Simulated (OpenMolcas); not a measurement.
## Run report: Si₂NH₇, single-point calculation (part 1 of 2)

- system: Si₂NH₇
- method: HF/ANO-RCC-MB, RHF, DKH2 (OpenMolcas 26.06)

The geometry comes from this level: PBE0-D4/def2-TZVP.

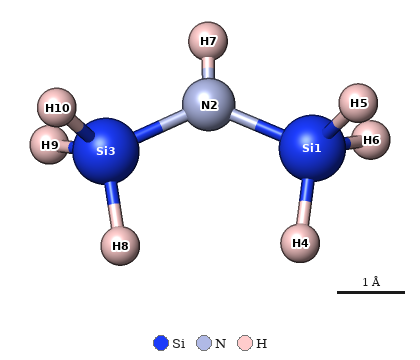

Figure 1. The input geometry (ball-and-stick view, seen at a tilt; atoms are numbered from 1 in the order of the input). Bond lengths as drawn: H–N 1.01 Å, H–Si 1.48 to 1.49 Å and N–Si 1.73 Å.

### The input
```
&GATEWAY
 Coord
 10
 angstrom
 Si      -1.042800       0.758390      -0.879990
 N        0.119990       0.500410       0.368670
 Si       0.995830      -0.935260       0.755390
 H       -1.373610      -0.567260      -1.458240
 H       -0.532280       1.645360      -1.962590
 H       -2.274280       1.393560      -0.336440
 H        0.361990       1.317290       0.912940
 H        0.403090      -2.042290      -0.034740
 H        0.897240      -1.243020       2.208320
 H        2.444830      -0.827180       0.426680
 Basis=ANO-RCC-MB
 Group=NoSym

&SEWARD

&SCF
 PrOrbitals=1 2
```

Hardware: 1 thread of Intel Xeon (Granite Rapids), 64 GiB of memory available, shared host.

Run as:
```bash
export MOLCAS_MEM=1860
pymolcas step1.inp > step1.log
```

### What the program printed
```
--- Start Module: gateway ---

                                              &GATEWAY

                       available to each process: 1.9 GB of memory, 1 thread

++    Symmetry information:
      ---------------------

                    Character Table for C1

                             E
                    a        1  x, y, xy, Rz, z, xz, Ry, yz, Rx, I
--

++    Basis set information:
      ----------------------

      Basis set label: SI.ANO-RCC...3S2P.

      Electronic valence basis set:
      ------------------
      Associated Effective Charge  14.000000 au
      Associated Actual Charge     14.000000 au
      Nuclear Model: Point charge

      Shell  nPrim  nBasis  Cartesian Spherical Contaminant
         s      17       3        X
         p      12       2        X

      Basis set label: N.ANO-RCC...2S1P.

      Electronic valence basis set:
      ------------------
      Associated Effective Charge   7.000000 au
      Associated Actual Charge      7.000000 au
      Nuclear Model: Point charge

      Shell  nPrim  nBasis  Cartesian Spherical Contaminant
         s      14       2        X
         p       9       1        X

      Basis set label: SI.ANO-RCC...3S2P.

      Electronic valence basis set:
      ------------------
      Associated Effective Charge  14.000000 au
      Associated Actual Charge     14.000000 au
      Nuclear Model: Point charge

      Shell  nPrim  nBasis  Cartesian Spherical Contaminant
         s      17       3        X
         p      12       2        X

      Basis set label: H.ANO-RCC...1S.

      Electronic valence basis set:
      ------------------
      Associated Effective Charge   1.000000 au
      Associated Actual Charge      1.000000 au
      Nuclear Model: Point charge

      Shell  nPrim  nBasis  Cartesian Spherical Contaminant
         s       8       1        X
--

++    Molecular structure info:
      -------------------------

                    ************************************************
                    **** Cartesian Coordinates / bohr, angstrom ****
                    ************************************************

     Center  Label                x              y              z                     x              y              z
        1      SI1             -1.970606       1.433149      -1.662940             -1.042800       0.758390      -0.879990
        2      N2               0.226748       0.945638       0.696685              0.119990       0.500410       0.368670
        3      SI3              1.881846      -1.767385       1.427480              0.995830      -0.935260       0.755390
        4      H4              -2.595747      -1.071966      -2.755674             -1.373610      -0.567260      -1.458240
        5      H5              -1.005863       3.109280      -3.708758             -0.532280       1.645360      -1.962590
        6      H6              -4.297766       2.633447      -0.635779             -2.274280       1.393560      -0.336440
        7      H7               0.684062       2.489317       1.725207              0.361990       1.317290       0.912940
        8      H8               0.761730      -3.859369      -0.065649              0.403090      -2.042290      -0.034740
        9      H9               1.695538      -2.348967       4.173120              0.897240      -1.243020       2.208320
       10      H10              4.620059      -1.563144       0.806308              2.444830      -0.827180       0.426680

                    ***************************************
                    *    InterNuclear Distances / bohr    *
                    ***************************************

               1 SI1           2 N2            3 SI3           4 H4            5 H5            6 H6
    1 SI1      0.000000
    2 N2       3.260961        0.000000
    3 SI3      5.885194        3.260967        0.000000
    4 H4       2.803653        4.894486        6.166946        0.000000
    5 H5       2.815228        5.060495        7.648638        4.573720        0.000000
    6 H6       2.812729        5.009530        7.862059        4.595749        4.528381        0.000000
    7 H7       4.431963        1.910481        4.432025        6.596831        5.724349        5.514856
    8 H8       6.166664        4.894430        2.803657        5.126256        8.059695        8.251073
    9 H9       7.861591        5.009727        2.812736        8.249488        9.960624        9.158038
   10 H10      7.649303        5.060354        2.815205        8.062061        8.594671        9.960853

               7 H7            8 H8            9 H9           10 H10
    7 H7       0.000000
    8 H8       6.596894        0.000000
    9 H9       5.515828        4.595702        0.000000
   10 H10      5.723538        4.573802        4.528329        0.000000

                    *******************************************
                    *    InterNuclear Distances / angstrom    *
                    *******************************************

               1 SI1           2 N2            3 SI3           4 H4            5 H5            6 H6
    1 SI1      0.000000
    2 N2       1.725626        0.000000
    3 SI3      3.114311        1.725629        0.000000
    4 H4       1.483629        2.590050        3.263407        0.000000
    5 H5       1.489755        2.677898        4.047485        2.420308        0.000000
    6 H6       1.488432        2.650929        4.160422        2.431966        2.396316        0.000000
    7 H7       2.345294        1.010983        2.345327        3.490893        3.029195        2.918336
    8 H8       3.263258        2.590021        1.483631        2.712698        4.265007        4.366280
    9 H9       4.160175        2.651033        1.488436        4.365441        5.270935        4.846225
   10 H10      4.047837        2.677824        1.489742        4.266259        4.548104        5.271057

               7 H7            8 H8            9 H9           10 H10
    7 H7       0.000000
    8 H8       3.490926        0.000000
    9 H9       2.918851        2.431941        0.000000
   10 H10      3.028766        2.420352        2.396289        0.000000

                    **************************************
                    *    Valence Bond Angles / degree    *
                    **************************************
                          Atom centers                 Phi
                      4 H4       1 SI1      5 H5       108.98
                      4 H4       1 SI1      6 H6       109.82
                      5 H5       1 SI1      6 H6       107.15
                      8 H8       3 SI3      9 H9       109.82
                      8 H8       3 SI3     10 H10      108.98
                      9 H9       3 SI3     10 H10      107.15
--

            Nuclear Potential Energy            156.90359034 au

--- Stop Module: gateway /rc=_RC_ALL_IS_WELL_ ---

--- Start Module: seward ---

                                              &SEWARD

                       available to each process: 1.9 GB of memory, 1 thread

               SEWARD will generate:
                  Multipole Moment integrals up to order  2
                  Kinetic Energy integrals
                  Nuclear Attraction integrals (point charge)
                  One-Electron Hamiltonian integrals
                  Velocity integrals
                  Relativistic Douglas-Kroll-Hess integrals:
                    - Parametrization         : EXP
                    - DKH order of Hamiltonian: 2
                    - DKH order of Properties : 0
                         - multipole moment operators
                         - electric potential operators
                         - contact operators
                  Orbital angular momentum around (  0.0072   0.0425   0.0351 )
                  Velocity quadrupole around (  0.0072   0.0425   0.0351 )
                  Atomic mean-field integrals
                  Two-Electron Repulsion integrals

                   Integrals are discarded if absolute value <: 1.00E-14
                   Integral cutoff threshold is set to       <: 1.00E-16

            Nuclear Potential Energy            156.90359034 au

      Basis set specifications :
      Symmetry species         a
      Basis functions           30

--- Stop Module: seward /rc=_RC_ALL_IS_WELL_ ---
--- Module seward spent 1 second ---

--- Start Module: scf ---

                                                &SCF

                       available to each process: 1.9 GB of memory, 1 thread

++    Input section:
      --------------

      Header of the integral files:

      Cartesian coordinates in angstrom:
      -----------------------------------------------------
      No.  Label        X            Y            Z
      -----------------------------------------------------
       1   SI1       -1.04280000   0.75839000  -0.87999000
       2   N2         0.11999000   0.50041000   0.36867000
       3   SI3        0.99583000  -0.93526000   0.75539000
       4   H4        -1.37361000  -0.56726000  -1.45824000
       5   H5        -0.53228000   1.64536000  -1.96259000
       6   H6        -2.27428000   1.39356000  -0.33644000
       7   H7         0.36199000   1.31729000   0.91294000
       8   H8         0.40309000  -2.04229000  -0.03474000
       9   H9         0.89724000  -1.24302000   2.20832000
      10   H10        2.44483000  -0.82718000   0.42668000
      -----------------------------------------------------
      Nuclear repulsion energy =  156.90359034
--

++    Orbital specifications:
      -----------------------

      Symmetry species               1
                                     a
      Frozen orbitals                0
      Occupied orbitals             21
      Secondary orbitals             9
      Deleted orbitals               0
      Total number of orbitals      30
      Number of basis functions     30
--

      Molecular charge                           0.000

++    Optimization specifications:
      ----------------------------

      SCF Algorithm: Conventional
      Minimized density differences are used
      Number of density matrices in core                 5
      Maximum number of NDDO SCF iterations            400
      Maximum number of HF SCF iterations              400
      Threshold for SCF energy change             1.00E-09
      Threshold for density matrix                1.00E-04
      Threshold for Fock matrix                   1.50E-04
      Threshold for linear dependence             1.00E-09
      Threshold at which DIIS is turned on        1.50E-01
      Maximum depth in the DIIS procedure                5
      Maximum depth in the BFGS Hessian update          30
      Threshold at which QNR/C2DIIS is turned on  7.50E-02
      Threshold for Norm(delta) (QNR/C2DIIS)      1.00E-03
      All orbitals punched on: SCFORB
--

      Input vectors read from INPORB
      Orbital file label: *Guess orbitals

++ Convergence information
                                   SCF        iterations: Energy and convergence statistics

Iter     Tot. SCF        One-elec.       Two-elec.     Energy      Max Dij or  Max Fij      DNorm      TNorm      AccCon     Time
         Energy          Energy          Energy        Change      Delta Norm                                                in Sec.
   1  -637.221289101 -1189.367825856   395.242946418   0.00E+00    1.92E-01*   1.13E-01*    8.56E+00   1.03E+02   None         0.
   2  -637.380505579 -1190.134776156   395.850680239  -1.59E-01*   9.91E-02*   5.88E-02*    1.53E+00   1.03E+02   EDIIS        0.
   3  -637.392425595 -1191.497695431   397.201679499  -1.19E-02*   2.78E-02*   1.62E-02*    4.79E-01   1.04E+02   c2DIIS       0.
   4  -637.395170125 -1191.049308892   396.750548430  -2.74E-03*   9.82E-03*   7.75E-03*    8.26E-02   1.04E+02   QNRc2DIIS    0.
   5  -637.395357268 -1191.172633827   396.873686221  -1.87E-04*   3.92E-03*   2.91E-03*    9.35E-03   1.04E+02   QNRc2DIIS    0.
   6  -637.395396318 -1191.140654713   396.841668058  -3.90E-05*   6.58E-04    3.80E-04*    1.75E-03   1.04E+02   QNRc2DIIS    0.
   7  -637.395397062 -1191.137959653   396.838972253  -7.45E-07*   1.80E-04    5.47E-05     5.38E-04   1.04E+02   QNRc2DIIS    0.
   8  -637.395397102 -1191.138012411   396.839024971  -4.03E-08*   9.04E-06    3.64E-06     9.84E-05   1.04E+02   QNRc2DIIS    0.
   9  -637.395397103 -1191.138044660   396.839057220  -1.28E-10    6.40E-07    2.49E-07     2.04E-05   1.04E+02   QNRc2DIIS    0.

       Convergence after   9 Iterations
--
```

The OpenMolcas run behind this (10 atoms in its input) needed 2 s on one thread of Intel Xeon 6975P-C (Granite Rapids). The machine was shared, so the time is rough.
